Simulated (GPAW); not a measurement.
# Optical response of TlCl

Wanted: where TlCl starts to absorb, how strongly, and its refractive index. The cell comes from an older database entry, whose edges can differ from later determinations, mostly by under a per cent.

Method: DFT, PBE, plane-wave PAW (GPAW data sets), scalar-relativistic, RPA, optical limit, in GPAW 26.7.0.

The database entry behind the starting cell differs from later determinations by our own check (0.1 to 0.3 % short, probably kX units), so it need not match the best structure at ambient conditions.

**1. Set-up**

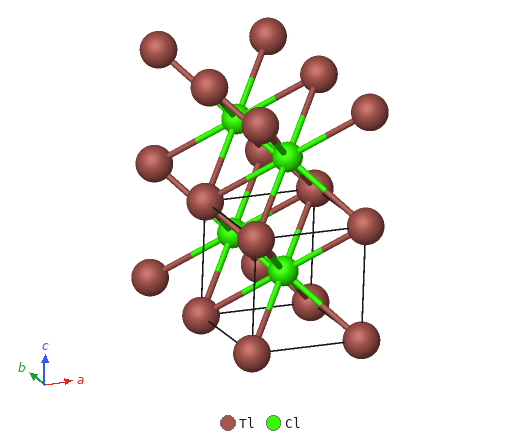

The cell as given, slightly off an axis (thallium brown, chlorine green). 1×2×2 cells are drawn. Some periodic images of atoms are drawn too.

**2. Ground state**

First the ground state: is it a metal or has it a gap?

This step: DFT, PBE, plane-wave PAW (GPAW data sets), scalar-relativistic, ground state (GPAW 26.7.0).

Input file gs.py:

```python
from ase import Atoms
from ase.dft.bandgap import bandgap
from gpaw import GPAW, PW, FermiDirac

atoms = Atoms(['Tl', 'Cl'],
              cell=[[3.834000000000, 0.000000000000, 0.000000000000],
                    [0.000000000000, 3.834000000000, 0.000000000000],
                    [0.000000000000, 0.000000000000, 3.834000000000]],
              scaled_positions=[[0.000000000000, 0.000000000000, 0.000000000000],
                                [0.500000000000, 0.500000000000, 0.500000000000]],
              pbc=[True, True, True])
atoms.calc = GPAW(mode=PW(500), xc='PBE', kpts={'size': (6, 6, 6), 'gamma': True},
                  occupations=FermiDirac(0.05), maxiter=150, txt='gs.txt')
print('energy (eV)', atoms.get_potential_energy())
print('Fermi level (eV)', atoms.calc.get_fermi_level())
print('valence electrons', atoms.calc.get_number_of_electrons())
print('gap (eV)', bandgap(atoms.calc, output=None)[0])
print('direct gap (eV)', bandgap(atoms.calc, direct=True, output=None)[0])
atoms.calc.write('gs.gpw')
```

Launch:

```bash
OMP_NUM_THREADS=1 python gs.py
```

Numbers of over 12 decimals in the logs are rounded to 6 here.

What it wrote:

```text
__  _  _
 | _ |_)|_||  |
 |__||  | ||/\| - 26.7.0

Versions:
  Python: 3.12.14
  ASE:    3.29.0
  Numpy:  2.5.5
  Scipy:  1.18.1
  Libxc:  7.0.0

Input parameters:
  mode=PW(ecut=500.0),
  kpts=MonkhorstPack(size=(6, 6, 6), gamma=True),
  maxiter=150,
  occupations=Occupations(name='fermi-dirac', width=0.05, fixmagmom=False),
  xc=XC(name='PBE')

Diagonalizing LCAO Hamiltonian
Converting LCAO to pw mode
   .--------.
  /|        |
 * |        |
 | |  Cl    |
 | |        |
 | .--------.
 |/        /
 Tl-------*

Atoms  # Å, Bohr magnetons
|   | symbol |        x |        y |        z |    initial magnetic moments |
| 0 |     Tl | 0.000000 | 0.000000 | 0.000000 | ( 0.0000,  0.0000,  0.0000) |
| 1 |     Cl | 1.917000 | 1.917000 | 1.917000 | ( 0.0000,  0.0000,  0.0000) |

Unit cell  # Å
| periodic |        x |        y |        z |  lengths |    angles |
|      yes | 3.834000 | 0.000000 | 0.000000 | 3.834000 | 90.000000 |
|      yes | 0.000000 | 3.834000 | 0.000000 | 3.834000 | 90.000000 |
|      yes | 0.000000 | 0.000000 | 3.834000 | 3.834000 | 90.000000 |

Number of symmetries: 48
Symmetry operations  # r_c * U_cc + t_c -> r_c
|    | kind |            matrix            |
|  0 |  E   |  1, 0, 0,  0, 1, 0,  0, 0, 1 |
|  1 |  σ   |  1, 0, 0,  0, 1, 0,  0, 0,-1 |
|  2 |  σ   |  1, 0, 0,  0, 0, 1,  0, 1, 0 |
|  3 |  C4  |  1, 0, 0,  0, 0, 1,  0,-1, 0 |
|  4 |  C4  |  1, 0, 0,  0, 0,-1,  0, 1, 0 |
|  5 |  σ   |  1, 0, 0,  0, 0,-1,  0,-1, 0 |
|  6 |  σ   |  1, 0, 0,  0,-1, 0,  0, 0, 1 |
|  7 |  C2  |  1, 0, 0,  0,-1, 0,  0, 0,-1 |
|  8 |  σ   |  0, 1, 0,  1, 0, 0,  0, 0, 1 |
|  9 |  C2  |  0, 1, 0,  1, 0, 0,  0, 0,-1 |
| 10 |  C3  |  0, 1, 0,  0, 0, 1,  1, 0, 0 |
| 11 |  S6  |  0, 1, 0,  0, 0, 1, -1, 0, 0 |
| 12 |  S6  |  0, 1, 0,  0, 0,-1,  1, 0, 0 |
| 13 |  C3  |  0, 1, 0,  0, 0,-1, -1, 0, 0 |
| 14 |  C4  |  0, 1, 0, -1, 0, 0,  0, 0, 1 |
| 15 |  S4  |  0, 1, 0, -1, 0, 0,  0, 0,-1 |
| 16 |  C3  |  0, 0, 1,  1, 0, 0,  0, 1, 0 |
| 17 |  S6  |  0, 0, 1,  1, 0, 0,  0,-1, 0 |
| 18 |  σ   |  0, 0, 1,  0, 1, 0,  1, 0, 0 |
| 19 |  C4  |  0, 0, 1,  0, 1, 0, -1, 0, 0 |
| 20 |  C2  |  0, 0, 1,  0,-1, 0,  1, 0, 0 |
| 21 |  S4  |  0, 0, 1,  0,-1, 0, -1, 0, 0 |
| 22 |  S6  |  0, 0, 1, -1, 0, 0,  0, 1, 0 |
| 23 |  C3  |  0, 0, 1, -1, 0, 0,  0,-1, 0 |
| 24 |  S6  |  0, 0,-1,  1, 0, 0,  0, 1, 0 |
| 25 |  C3  |  0, 0,-1,  1, 0, 0,  0,-1, 0 |
| 26 |  C4  |  0, 0,-1,  0, 1, 0,  1, 0, 0 |
| 27 |  σ   |  0, 0,-1,  0, 1, 0, -1, 0, 0 |
| 28 |  S4  |  0, 0,-1,  0,-1, 0,  1, 0, 0 |
| 29 |  C2  |  0, 0,-1,  0,-1, 0, -1, 0, 0 |
| 30 |  C3  |  0, 0,-1, -1, 0, 0,  0, 1, 0 |
| 31 |  S6  |  0, 0,-1, -1, 0, 0,  0,-1, 0 |
| 32 |  C4  |  0,-1, 0,  1, 0, 0,  0, 0, 1 |
| 33 |  S4  |  0,-1, 0,  1, 0, 0,  0, 0,-1 |
| 34 |  S6  |  0,-1, 0,  0, 0, 1,  1, 0, 0 |
| 35 |  C3  |  0,-1, 0,  0, 0, 1, -1, 0, 0 |
| 36 |  C3  |  0,-1, 0,  0, 0,-1,  1, 0, 0 |
| 37 |  S6  |  0,-1, 0,  0, 0,-1, -1, 0, 0 |
| 38 |  σ   |  0,-1, 0, -1, 0, 0,  0, 0, 1 |
| 39 |  C2  |  0,-1, 0, -1, 0, 0,  0, 0,-1 |
| 40 |  σ   | -1, 0, 0,  0, 1, 0,  0, 0, 1 |
| 41 |  C2  | -1, 0, 0,  0, 1, 0,  0, 0,-1 |
| 42 |  C2  | -1, 0, 0,  0, 0, 1,  0, 1, 0 |
| 43 |  S4  | -1, 0, 0,  0, 0, 1,  0,-1, 0 |
| 44 |  S4  | -1, 0, 0,  0, 0,-1,  0, 1, 0 |
| 45 |  C2  | -1, 0, 0,  0, 0,-1,  0,-1, 0 |
| 46 |  C2  | -1, 0, 0,  0,-1, 0,  0, 0, 1 |
| 47 |  i   | -1, 0, 0,  0,-1, 0,  0, 0,-1 |

BZ-sampling:
  Number of BZ points: 216
  Number of IBZ points: 20

  Monkhorst-Pack size: [6, 6, 6]
  Monkhorst-Pack shift: [0.083333, 0.083333, 0.083333]

K-points  # in reciprocal-cell coordinates
|     |                                coordinates |     weight |
|   0 | (  0.00000000,   0.00000000,   0.00000000) | 0.00462963 |
|   1 | (  0.16666667,   0.00000000,   0.00000000) | 0.02777778 |
|   2 | (  0.16666667,   0.16666667,   0.00000000) | 0.05555556 |
|   3 | (  0.16666667,   0.16666667,   0.16666667) | 0.03703704 |
|   4 | (  0.33333333,   0.00000000,   0.00000000) | 0.02777778 |
|   5 | (  0.33333333,   0.16666667,   0.00000000) | 0.11111111 |
|   6 | (  0.33333333,   0.16666667,   0.16666667) | 0.11111111 |
|   7 | (  0.33333333,   0.33333333,   0.00000000) | 0.05555556 |
|   8 | (  0.33333333,   0.33333333,   0.16666667) | 0.11111111 |
|   9 | (  0.33333333,   0.33333333,   0.33333333) | 0.03703704 |
| ... |                                            |            |
|  19 | (  0.50000000,   0.50000000,   0.50000000) | 0.00462963 |

Plane wave coefficients: 1472
Cutoff: 500.0 eV

Spin-components: 1 (collinear spins)
Bands:           13
Projectors:      11
Spin-degeneracy: 2
Datatype:        complex128

Parallelization:
  kpt:    1
  domain: 1
  band:   1

Density:
  Valence electrons: 20.0
  Components: 1
  Grid points: [20 20 20]
  Charge: 0.0  # |e|

Potential:
  Grid points: [20 20 20]

species:
  Tl:
    name:    Thallium
    id:
    Z:       81.0
    valence: 13
    core:    68
    charge:  0.0  # [|e|]
    compensation charges:
      type: gauss
      rc: 0.38  # [Å]
      lmax: 2
    cutoffs:
      filter: 2.11  # [Å]
      core: 2.55  # [Å]
    projectors
    | kind |    occ | energy [eV] | rcut [Å] |
    |   6s |  2.000 |      -9.493 |    1.212 |
    |   6p |  1.000 |      -2.379 |    1.270 |
    |   5d | 10.000 |     -15.517 |    1.191 |
    |    s |        |      17.718 |    1.212 |
    |    p |        |      24.832 |    1.270 |
    |    d |        |      11.695 |    1.191 |

    Using partial waves for Tl as LCAO basis

  Cl:
    name:    Chlorine
    id:
    Z:       17.0
    valence: 7
    core:    10
    charge:  0.0  # [|e|]
    compensation charges:
      type: gauss
      rc: 0.25  # [Å]
      lmax: 2
    cutoffs:
      filter: 1.40  # [Å]
      core: 1.49  # [Å]
    projectors
    | kind |    occ | energy [eV] | rcut [Å] |
    |   3s |  2.000 |     -20.689 |    0.794 |
    |   3p |  5.000 |      -8.594 |    0.794 |
    |    s |        |       6.523 |    0.794 |
    |    p |        |      18.617 |    0.794 |
    |    d |        |       0.000 |    0.794 |

    Using partial waves for Cl as LCAO basis

Reference energy: -562599.929667  # eV

eigensolver:
  PPCG
  Converge bands: occupied
  niter=2

density mixing:
  MSR1-Mixer
  Pratt-step length: 0.05
  Maximum mixing coefficient: 0.75
  Old densities: 10
  SVD Regularization: 0.005
  Good broyden scale: 1.0
  Trust region scale: 1.0
  Backstep threshold: 4.0
  History deletion threshold: 6.0
  Fourier metric: weight=20.0, sigma=0.015

occupation numbers:
  Fermi-Dirac:
    width: 0.0500  # eV

poisson solver:
  ecut: 4000.0  # eV

xc functional:
  name: PBE with 2 nearest neighbor stencil

convergence criteria:
- Maximum [total energy] change in last 3 cyles: 0.0005 eV / valence electron
- Maximum integral of absolute [dens]ity change: 0.0001 electrons / valence electron
- Maximum integral of absolute [eigenst]ate change: 4e-08 eV^2 / valence electron
maximum number of iterations: 150

SCF iterations
|iter     |      energy | eigst |  dens |
|iter:   1||   -6.572895 | -0.77 |       |
|iter:   2||   -6.496163 | -2.15 | -1.31 |
|iter:   3||   -6.218628 | -1.47 | -1.35 |
|iter:   4||   -6.217053 | -3.50 | -1.87 |
|iter:   5||   -6.217333c| -4.34 | -2.26 |
|iter:   6||   -6.217380c| -5.62 | -3.12 |
|iter:   7||   -6.217388c| -6.78 | -3.55 |
|iter:   8||   -6.217389c| -7.66c| -4.44c|

Converged in 8 steps
SCF loop duration: 3.357 s (0.420 s/step)
Energy contributions relative to reference atoms: (reference = -562599.929667)

Energy contributions:
  Kinetic:          12.677533
  Coulomb:         -13.068476
  Zero:              0.049703
  External:          0.000000
  Xc:               -5.876149
  Entropy:          -0.000000
  Spinorbit:         0.000000
  ----------------------------
  Free energy:      -6.217389
  Extrapolated:     -6.217389

dipole moment: (-15.885757, -15.885757, -15.885757)  # |e|*Ang

Fermi level: 4.281
Eigenvalues  # (at kpt = [0.000, 0.000, 0.000])
| band index |      eig [eV] | occ [0-2] |
|          0 |       -10.504 |     2.000 |
|        ... |               |           |
|          2 |        -6.652 |     2.000 |
|          3 |        -6.410 |     2.000 |
|          4 |        -6.410 |     2.000 |
|          5 |        -6.410 |     2.000 |
|          6 |        -1.233 |     2.000 |
|          7 |         1.745 |     2.000 |
|          8 |         1.745 |     2.000 |
|          9 |         1.745 |     2.000 |
|         10 |        11.051 |     0.000 |
|         11 |        11.051 |     0.000 |
|         12 |        11.051 |     0.000 |

Gap: 2.026 eV
Transition (v -> c):
  (s=0, k=10, n=9, [0.50, 0.00, 0.00]) -> (s=0, k=10, n=10, [0.50, 0.00, 0.00])
No difference between direct/indirect transitions

--- standard output ---
energy (eV) -6.217389
Fermi level (eV) 4.281038
valence electrons 20.0
gap (eV) 2.025673
direct gap (eV) 2.025673
```

Run time: 4.7 s. Hardware: 1 thread of Arm Neoverse V2, shared host; peak memory 0.14 GiB.

Numbers from this step:

```
energy                 : -6.217 eV
Fermi energy           : 4.281 eV
gap on the k-mesh      : 2.026 eV
direct gap on the mesh : 2.026 eV
electrons              : 20
```

There is a gap, 2.03 eV on this mesh (points off the mesh can give less), so no carriers' term is needed.

**3. Bands for the response**

At the fixed density, many empty bands are solved on the mesh of the response, since the spectrum sums over them.

This step: DFT, PBE, plane-wave PAW (GPAW data sets), scalar-relativistic, bands at fixed density (GPAW 26.7.0).

Input file nscf.py:

```python
from ase.dft.bandgap import bandgap
from gpaw import GPAW, FermiDirac

calc = GPAW('gs.gpw').fixed_density(kpts={'size': (9, 9, 9), 'gamma': True}, nbands=45, convergence={'bands': 39},
                                    occupations=FermiDirac(0.001), txt='nscf.txt')
print('gap (eV)', bandgap(calc, output=None)[0])
print('direct gap (eV)', bandgap(calc, direct=True, output=None)[0])
print('top band over the Fermi level (eV)', min(calc.get_eigenvalues(kpt=k)[38] for k in range(len(calc.get_ibz_k_points()))) - calc.get_fermi_level())
calc.write('full.gpw', mode='all')
```

Launch:

```bash
OMP_NUM_THREADS=1 python nscf.py
```

What it wrote:

```text
Diagonalizing LCAO Hamiltonian
Converting LCAO to pw mode
convergence criteria:
- Maximum integral of absolute [eigenst]ate change: 4e-08 eV^2 / valence electron
maximum number of iterations: 150

SCF iterations
|iter     |      energy | eigst |  dens |
|iter:   1||             | +3.63 |       |
|iter:   2||             | +2.27 |       |
|iter:   3||             | +1.31 |       |
|iter:   4||             | +0.29 |       |
|iter:   5||             | -0.52 |       |
|iter:   6||             | -1.37 |       |
|iter:   7||             | -2.16 |       |
|iter:   8||             | -2.98 |       |
|iter:   9||             | -3.75 |       |
|iter:  10||             | -4.53 |       |
|iter:  11||             | -5.26 |       |
|iter:  12||             | -6.00 |       |
|iter:  13||             | -6.66 |       |
|iter:  14||             | -7.15 |       |
|iter:  15||             | -7.59c|       |
SCF steps: 15
  __  _  _
 | _ |_)|_||  |
 |__||  | ||/\| - 26.7.0

Versions:
  Python: 3.12.14
  ASE:    3.29.0
  Numpy:  2.5.5
  Scipy:  1.18.1
  Libxc:  7.0.0

Input parameters:
  mode=PW(ecut=500.0),
  convergence={'bands': 39},
  gpts=array([20, 20, 20]),
  kpts=MonkhorstPack(size=(9, 9, 9), gamma=True),
  maxiter=150,
  nbands=45,
  occupations=Occupations(name='fermi-dirac', width=0.001, fixmagmom=False),
  parallel={},
  xc=XC(name='PBE')

--- standard output ---
gap (eV) 2.320636
direct gap (eV) 2.320636
top band over the Fermi level (eV) 30.169299
```

Elapsed: 36 s, on 1 thread; peak memory 0.19 GiB.

This step gave:

```
gap on the k-mesh      : 2.321 eV
direct gap on the mesh : 2.321 eV
```

[end of part 1 of 2]

[Machine, clock and banner lines and Python warnings are left out of the logs.]

[Logs are printed without paths, hosts, clocks, repeated set-up lines and the standing remarks that a program may print on its own settings, such as how far it seeks lower states.]

[Hosts, paths, dates, database ids (printed as entryN), source tags and the programs' standing remarks are cut or masked in the printed files.]
